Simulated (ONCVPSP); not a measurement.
# An ONCV potential for Zn, from input to tests

Aim: build the potential from the settings below, then test how well it stands in for the atom: other configurations, scattering, ghost states and the plane-wave cutoff that it needs.

Program: ONCVPSP 4.0.1.1 (patched build). Reference atom: PBE, scalar-relativistic, spherical and spin-unpolarised. All values are calculated.

## Step 1: Starting point

The settings as typed:

* element: zinc (Zn, Z = 30)
* type: optimised norm-conserving Vanderbilt (ONCV)
* frozen core: [Ne]
* valence charge: 20
* reference configuration: 3s2 3p6 3d10 4s0.5 (charge +1.5)
* partial waves: 3s+4s: rc 1.25 bohr, ncon 4, nbas 7, qcut 8.6 1/bohr, 2 projectors; 3p: rc 0.65 bohr, ncon 3, nbas 7, qcut 14 1/bohr, 3 projectors, debl 3.9 Ha; 3d: rc 1.30 bohr, ncon 4, nbas 9, qcut 10.6 1/bohr, 2 projectors, debl 2.9 Ha; f scattering state at 0.12 Ha: rc 1.30 bohr, ncon 4, nbas 7, qcut 9.7 1/bohr, 1 projector
* local potential: polynomial inside 0.45 bohr (lpopt 5, dvloc0 1 Ha)
* core correction: Teter function, fcfact 5, rcfact 1.65

The nodes and maxima of the atom's own shells, from an earlier all-electron run, set the scale for the radii.

All-electron outer shells of the reference configuration (PBE, scalar-relativistic, ld1.x):

```
shell  level (eV)  outermost node (bohr)  outermost maximum (bohr)
   2p    -1018.90                      –                      0.15
   3s     -144.33                   0.28                      0.59
   3p      -98.52                   0.25                      0.59
   3d      -25.14                      –                      0.57
   4s      -18.41                   0.84                      1.94
   4p      -11.62                   0.91                      2.40
```

## Step 2: Generation

Zn.dat

```
# ATOM AND REFERENCE CONFIGURATION
# atsym  z   nc   nv     iexc    psfile
  Zn 30.00    3    4        4      upf
#
#   n    l    f
    1    0    2.00
    2    0    2.00
    2    1    6.00
    3    0    2.00
    3    1    6.00
    3    2   10.00
    4    0    0.50
#
# PSEUDOPOTENTIAL AND OPTIMIZATION
# lmax
    3
#
#   l,   rc,      ep,       ncon, nbas, qcut
    0    1.25    0.00    4    7    8.60
    1    0.65    0.00    3    7   14.00
    2    1.30    0.00    4    9   10.60
    3    1.30    0.12    4    7    9.70
#
# LOCAL POTENTIAL
# lloc, lpopt,  rc(5),   dvloc0
    4    5    0.45    1.00
#
# VANDERBILT-KLEINMAN-BYLANDER PROJECTORs
# l, nproj, debl
    0    2    3.50
    1    3    3.90
    2    2    2.90
    3    1    2.30
#
# MODEL CORE CHARGE
# icmod, fcfact, rcfact
    3    5.00    1.65
#
# LOG DERIVATIVE ANALYSIS
# epsh1, epsh2, depsh
   -7.00    5.00    0.04
#
# OUTPUT GRID
# rlmax, drl
    6.00    0.01
#
# TEST CONFIGURATIONS
# ncnf
    4
# nvcnf
#   n    l    f
    4
    3    0    2.00
    3    1    6.00
    3    2   10.00
    4    0    2.00
#
    4
    3    0    2.00
    3    1    6.00
    3    2   10.00
    4    0    1.00
#
    4
    3    0    2.00
    3    1    6.00
    3    2   10.00
    4    0    0.00
#
    4
    3    0    2.00
    3    1    5.00
    3    2   10.00
    4    0    2.00
#
```

Launch:

```
$ oncvpsp.x < Zn.dat > Zn.out
```

Output in Zn.out (without the consistency checks and plot data):

```text
ONCVPSP  (Optimized Norm-Conservinng Vanderbilt PSeudopotential)
scalar-relativistic version 4.0.1.1, modified

#   n    l    f        energy (Ha)
    1    0    2.00    -3.5062272E+02
    2    0    2.00    -4.3113448E+01
    2    1    6.00    -3.7443940E+01
    3    0    2.00    -5.3041628E+00
    3    1    6.00    -3.6207029E+00
    3    2   10.00    -9.2404715E-01
    4    0    0.50    -6.7646687E-01

Reference configufation results
  iterations    28
  all-electron total energy (Ha)   -1.79535802D+03

Begin loop to  construct optimized pseudo wave functions
and semi-local pseudopoentials for all angular momenta

Calculating optimized projector #   1

 for l=   0

    Fraction of norm inside rc  0.970176
    Optimizing pswf for qcut=   8.59 a_B^-1,  ecut=  36.85 Ha
    Residual kinetic energy error=  1.68D-05 Ha

    Energy error per electron        Cutoff
         Ha          eV             Ha
         0.01000     0.27211       13.70
         0.00100     0.02721       17.42
         0.00010     0.00272       30.03
         0.00001     0.00027       49.61

Calculating optimized projector #   2

 for l=   0

    Fraction of norm inside rc  0.070379
    Optimizing pswf for qcut=   8.59 a_B^-1,  ecut=  36.85 Ha
    Residual kinetic energy error=  5.08D-05 Ha

    Energy error per electron        Cutoff
         Ha          eV             Ha
         0.01000     0.27211       10.65
         0.00100     0.02721       16.30
         0.00010     0.00272       33.87
         0.00001     0.00027       85.31

   Wellstate for l =  1  n =  5
     eigenvalue =   0.2793
     asymptotic potential =   0.7793
     half-point radius =  4.6564

   Wellstate for l =  1  n =  6
     eigenvalue =   4.1793
     asymptotic potential =   4.6793
     half-point radius =  2.4366

Calculating optimized projector #   1

 for l=   1

    Fraction of norm inside rc  0.463797
    Optimizing pswf for qcut=  13.98 a_B^-1,  ecut=  97.70 Ha
    Residual kinetic energy error=  3.32D-04 Ha

    Energy error per electron        Cutoff
         Ha          eV             Ha
         0.01000     0.27211       37.82
         0.00100     0.02721       84.41
         0.00010     0.00272      228.36
         0.00001     0.00027      512.48

Calculating optimized projector #   2

 for l=   1

    Fraction of norm inside rc  0.015712
    Optimizing pswf for qcut=  13.98 a_B^-1,  ecut=  97.70 Ha
    Residual kinetic energy error=  2.06D-05 Ha

    Energy error per electron        Cutoff
         Ha          eV             Ha
         0.01000     0.27211       25.22
         0.00100     0.02721       36.23
         0.00010     0.00272       77.54
         0.00001     0.00027      150.72

Calculating optimized projector #   3

 for l=   1

    Fraction of norm inside rc  0.017998
    Optimizing pswf for qcut=  13.98 a_B^-1,  ecut=  97.70 Ha
    Residual kinetic energy error=  7.31D-05 Ha

    Energy error per electron        Cutoff
         Ha          eV             Ha
         0.01000     0.27211       29.98
         0.00100     0.02721       41.27
         0.00010     0.00272       89.33
         0.00001     0.00027      264.21

   Wellstate for l =  2  n =  5
     eigenvalue =   1.9760
     asymptotic potential =   2.4760
     half-point radius =  2.9003

Calculating optimized projector #   1

 for l=   2

    Fraction of norm inside rc  0.830936
    Optimizing pswf for qcut=  10.60 a_B^-1,  ecut=  56.22 Ha
    Residual kinetic energy error=  1.76D-04 Ha

    Energy error per electron        Cutoff
         Ha          eV             Ha
         0.01000     0.27211       44.39
         0.00100     0.02721       51.24
         0.00010     0.00272       70.52
         0.00001     0.00027      183.08

Calculating optimized projector #   2

 for l=   2

    Fraction of norm inside rc  0.066177
    Optimizing pswf for qcut=  10.60 a_B^-1,  ecut=  56.22 Ha
    Residual kinetic energy error=  3.22D-04 Ha

    Energy error per electron        Cutoff
         Ha          eV             Ha
         0.01000     0.27211       43.27
         0.00100     0.02721       52.20
         0.00010     0.00272       79.27
         0.00001     0.00027      214.11

   Wellstate for l =  3  n =  4
     eigenvalue =   0.1200
     asymptotic potential =   0.6200
     half-point radius =  7.1826

Calculating optimized projector #   1

 for l=   3

    Fraction of norm inside rc  0.000765
    Optimizing pswf for qcut=   9.71 a_B^-1,  ecut=  47.11 Ha
    Residual kinetic energy error=  6.84D-08 Ha

    Energy error per electron        Cutoff
         Ha          eV             Ha
         0.01000     0.27211        1.69
         0.00100     0.02721        4.40
         0.00010     0.00272       13.12
         0.00001     0.00027       25.91

Construct Vanderbilt / Kleinmman-Bylander projectors

B matrix Hermiticity error, ll=   0
   1   2    6.6342E-04

  Orthonormal projector coefficients  3.3586E+01  2.8399E+00

B matrix Hermiticity error, ll=   1
   1   2   -4.0590E-04
   1   3    9.8754E-04
   2   3    1.0445E-04

  Orthonormal projector coefficients  9.7041E+02  2.6100E+01  2.7762E+00

B matrix Hermiticity error, ll=   2
   1   2   -2.9446E-04

  Orthonormal projector coefficients -1.4091E+01 -5.5800E+00

Model core correction analysis
  based on d2Exc/dn_idn_j

d2excae - all-electron derivatives

   -4.406138D-02   -4.092780D-02   -3.047856D-02   -2.716410D-03
   -4.092796D-02   -3.941440D-02   -3.010894D-02   -3.341148D-03
   -3.047889D-02   -3.010912D-02   -2.829814D-02   -9.126143D-03
   -2.715897D-03   -3.340245D-03   -9.126198D-03   -4.749921D-02

d2excps - pseudofunction derivatives with no core correction

   -6.144327D-02   -4.324979D-02   -2.896565D-02   -4.480662D-03
   -4.325247D-02   -4.125984D-02   -3.129006D-02   -3.615821D-03
   -2.896590D-02   -3.129020D-02   -2.940942D-02   -8.749558D-03
   -4.481706D-03   -3.614941D-03   -8.749608D-03   -4.761060D-02

rms 2nd derivative error    4.552550E-03

rmatch, rhocmatch    0.3486   71.5691

Teter function model core charge with specified parameters

d2excps - pseudofunction derivatives with core correction

   -3.734608D-02   -3.484899D-02   -2.661733D-02   -2.568131D-03
   -3.484893D-02   -3.576271D-02   -2.939160D-02   -3.000276D-03
   -2.661728D-02   -2.939162D-02   -2.885746D-02   -8.572801D-03
   -2.567599D-03   -2.999365D-03   -8.572850D-03   -4.745811D-02

rms 2nd derivative error    3.205371E-03

Pseudoatom total energy -219.717784

Diagnostic tests using Vanderbilt-Kleinman-Bylander pseudopotentials
  1 or more projectors used as specified by nproj input data

   l    rcore       rmatch      e in        delta e   norm test  slope test

   0   1.2538875   1.2919582  -5.3041628   0.0000071   1.0002447   1.0002166
   0   1.2538875   1.2919582  -0.6764669   0.0000072   1.0000440   1.0000355

   1   0.6532489   0.6730829  -3.6207029   0.0000283   1.0002309   1.0005232
   1   0.6532489   0.6730829   0.2792971   0.0005169   1.0006820   1.0006820
   1   0.6532489   0.6730829   4.1792971   0.0003303   1.0009284   1.0009284

   2   1.3075082   1.3472070  -0.9240471  -0.0000062   1.0001490   1.0001622
   2   1.3075082   1.3472070   1.9759528   0.0000679   1.0002852   1.0002852

   3   1.3075082   1.3472070   0.1200000   0.0000584   1.0000033   1.0000033

 Testing for bound ghosts
   n   l    E NL Schr. Eq   E Basis Diag.   E Cutoff

   1   0       -5.304156       -5.304127    121.22
   2   0       -0.676460       -0.586853    121.22

   2   1       -3.620675       -3.597863    706.40

   3   2       -0.924053       -0.922663    259.46

   4   3       -0.076861        0.728725    123.51

 Testing for highly-localized positive-energy ghosts
       l    <radius>/rc     E Basis Diag.   E Cutoff

       0        0.413387        5.510757    121.22  WARNING - GHOST(+)

       1        0.683972     1303.611905    706.40  WARNING - GHOST(+)

       3        0.448804        5.469023    123.51  WARNING - GHOST(+)

Test configuration 0

   n   l     f        eae           eps        diff
   1   0  2.0000 -350.62272077
   2   0  2.0000  -43.11344750
   2   1  6.0000  -37.44393953
   3   0  2.0000   -5.30416276   -5.30415570    7.06D-06
   3   1  6.0000   -3.62070291   -3.62067457    2.83D-05
   3   2 10.0000   -0.92404715   -0.92405339   -6.24D-06
   4   0  0.5000   -0.67646687   -0.67645966    7.21D-06

    Total energies and differences
      AE_ref= -1.79535802D+03  AE_tst= -1.79535802D+03  dif=  0.00D+00
      PS_ref= -2.19717784D+02  PS_tst= -2.19717784D+02  dif=  5.80D-12
      PSP excitation error= -5.80D-12

Test configuration 1

   n   l     f        eae           eps        diff
   1   0  2.0000 -350.06445616
   2   0  2.0000  -42.56792348
   2   1  6.0000  -36.89736575
   3   0  2.0000   -4.74920109   -4.74796243    1.24D-03
   3   1  6.0000   -3.06498485   -3.06477121    2.14D-04
   3   2 10.0000   -0.37265387   -0.37181726    8.37D-04
   4   0  2.0000   -0.21971926   -0.21987160   -1.52D-04

    Total energies and differences
      AE_ref= -1.79535802D+03  AE_tst= -1.79601874D+03  dif= -6.61D-01
      PS_ref= -2.19717784D+02  PS_tst= -2.20378719D+02  dif= -6.61D-01
      PSP excitation error=  2.11D-04

Test configuration 2

   n   l     f        eae           eps        diff
   1   0  2.0000 -350.42135238
   2   0  2.0000  -42.91734076
   2   1  6.0000  -37.24740084
   3   0  2.0000   -5.10449800   -5.10391249    5.86D-04
   3   1  6.0000   -3.42081080   -3.42066269    1.48D-04
   3   2 10.0000   -0.72618666   -0.72584531    3.41D-04
   4   0  1.0000   -0.51441851   -0.51449335   -7.48D-05

    Total energies and differences
      AE_ref= -1.79535802D+03  AE_tst= -1.79565534D+03  dif= -2.97D-01
      PS_ref= -2.19717784D+02  PS_tst= -2.20015154D+02  dif= -2.97D-01
      PSP excitation error=  4.81D-05

Test configuration 3

   n   l     f        eae           eps        diff
   1   0  2.0000 -350.83756540
   2   0  2.0000  -43.32207430
   2   1  6.0000  -37.65307431
   3   0  2.0000   -5.51656336   -5.51735848   -7.95D-04
   3   1  6.0000   -3.83325218   -3.83344979   -1.98D-04
   3   2 10.0000   -1.13393886   -1.13438988   -4.51D-04

    Total energies and differences
      AE_ref= -1.79535802D+03  AE_tst= -1.79497759D+03  dif=  3.80D-01
      PS_ref= -2.19717784D+02  PS_tst= -2.19337341D+02  dif=  3.80D-01
      PSP excitation error= -1.28D-05

Test configuration 4

   n   l     f        eae           eps        diff
   1   0  2.0000 -350.91284551
   2   0  2.0000  -43.29266520
   2   1  6.0000  -37.63545414
   3   0  2.0000   -5.41629213   -5.43696941   -2.07D-02
   3   1  5.0000   -3.72554651   -3.73674243   -1.12D-02
   3   2 10.0000   -0.99578814   -0.99450016    1.29D-03
   4   0  2.0000   -0.58742973   -0.58797243   -5.43D-04

    Total energies and differences
      AE_ref= -1.79535802D+03  AE_tst= -1.79263663D+03  dif=  2.72D+00
      PS_ref= -2.19717784D+02  PS_tst= -2.16990046D+02  dif=  2.73D+00
      PSP excitation error= -6.35D-03
```

It took 7.4 s on 1 thread of Neoverse-N1, shared host.

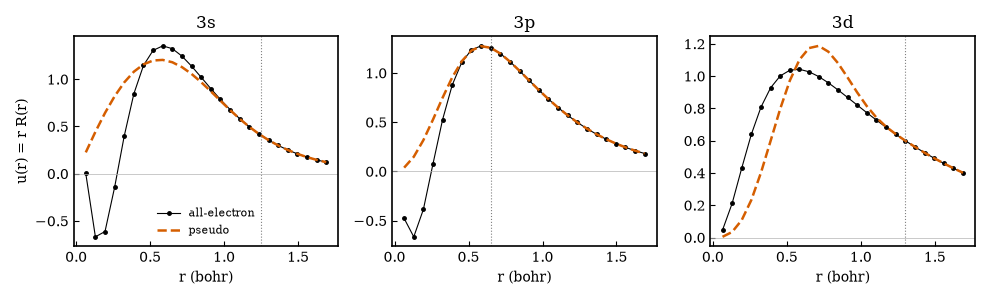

Bound waves of the atom and their pseudo partners (3s, 3p, 3d), with the matching radii dotted. The curves join 26 sampled radii, too few to resolve the innermost nodes.

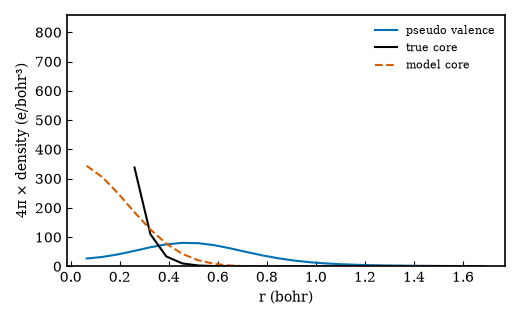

Valence density, true core and model core. The true core is left out near the nucleus, where the program caps it.

## Step 3: The configuration tests of the same run

Excitation and ionisation energies from 3s2 3p6 3d10 4s0.5, with the error of the potential.

| valence configuration | charge | ΔE all-electron (eV) | error AE − PS (meV) |
| --- | --- | --- | --- |
| 3s2 3p6 3d10 4s2 | 0 | -17.979 | +5.7 |
| 3s2 3p6 3d10 4s1 | +1 | -8.091 | +1.3 |
| 3s2 3p6 3d10 4s0 | +2 | 10.352 | -0.3 |
| 3s2 3p5 3d10 4s2 | +1 | 74.053 | -173 |

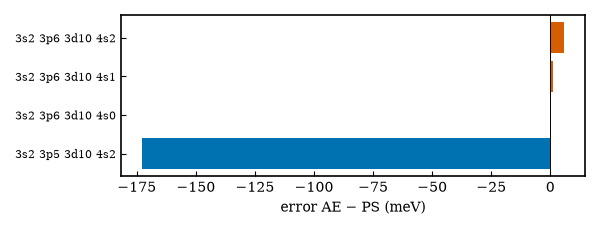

Error of the potential in each test configuration.

## Step 4: Does it scatter like the atom?

Taken from the files of the generation run. The phase is arctan(r·R′/R) of the radial function R, unwrapped, with energies in Ha. A pole is an energy at which the radial function vanishes at the test radius. The pseudo phase is shifted by a multiple of π to meet the all-electron one at the reference energy. Levels narrower than the energy grid can be missing from the poles. The last column is the largest difference on the grid between −0.5 and +0.5 Ha.

| channel | radius (bohr) | reference (Ha) | poles AE | poles PS | window around the reference with phases within 0.05 rad (Ha) | largest difference near zero (rad) |
| --- | --- | --- | --- | --- | --- | --- |
| s | 1.27 | -0.68 | -4.88 | -4.88 | below 4.8 | 0.001 |
| p | 0.66 | -3.62 | none | none | the whole range | 0.000 |
| d | 1.32 | -0.92 | -0.24 | -0.24 | the whole range | 0.001 |
| f | 1.32 | 0.12 | none | none | the whole range | 0.000 |

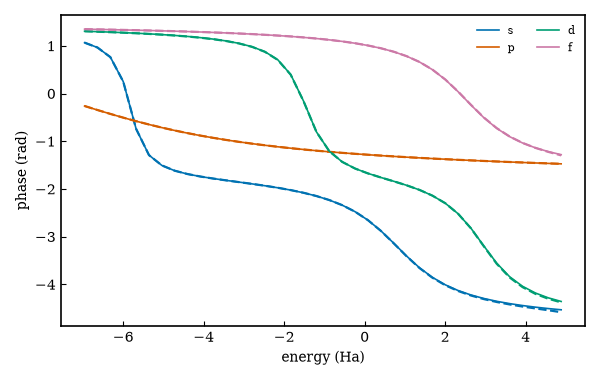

Phases by channel: all-electron solid, pseudo dashed.

## Step 5: Convergence and ghost test

Read off the output, the cutoffs (Ha) at which the residual kinetic energy of the hardest occupied pseudo-wave falls to 1 and 0.1 mHa per electron: 84 Ha and 228 Ha.

The program's own ghost test: no bound ghost flagged; GHOST(+) flagged for s at 150.0 eV, p at 35473.1 eV, f at 148.8 eV.

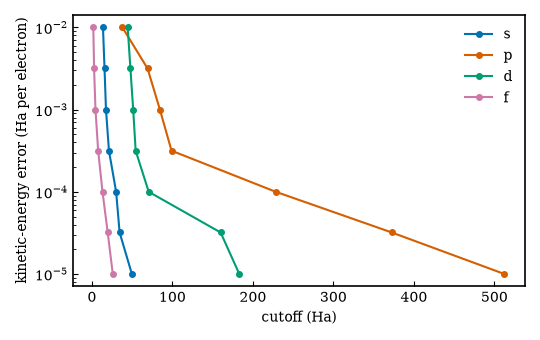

Convergence profile of the first projector's wave in each channel.

## Step 6: Summary of results

| quantity | value |
| --- | --- |
| cutoffs for 1 and 0.1 mHa per electron, occupied waves | 84 Ha and 228 Ha |
| bound ghosts | none found |
| GHOST(+) flags | s at 150 eV, f at 149 eV (1 near or above the test basis's cutoff) |
| largest test error (AE − PS) | -173 meV, for 3s2 3p5 3d10 4s2 |
| largest phase difference near zero energy, channels read | 0.001 rad |
| rms error of d²Exc/dn², without and with the model core | 4.55 and 3.21 mHa |

In words: The worst unpolarised test, 3s2 3p5 3d10 4s2, is off by 173 meV on 74.1 eV; by total energies transferability rates as fair for so large an energy. That test lies far up in energy; among those under 40 eV, nearer to bonding, the largest error is 5.7 meV. By its cutoff, 84 Ha for the looser tolerance, it is very hard. The tighter tolerance needs 228 Ha, and converged work needs a cutoff nearer that. At the looser tolerance the 3p wave is the slowest; 3d needs 51 Ha. The program's ghost test flags no bound state. Near zero energy the phases of the channels with partial waves agree within 0.001 rad. The program also flags highly localised states, GHOST(+) (s, f). These are tests on the free atom; a crystal test is still owed.
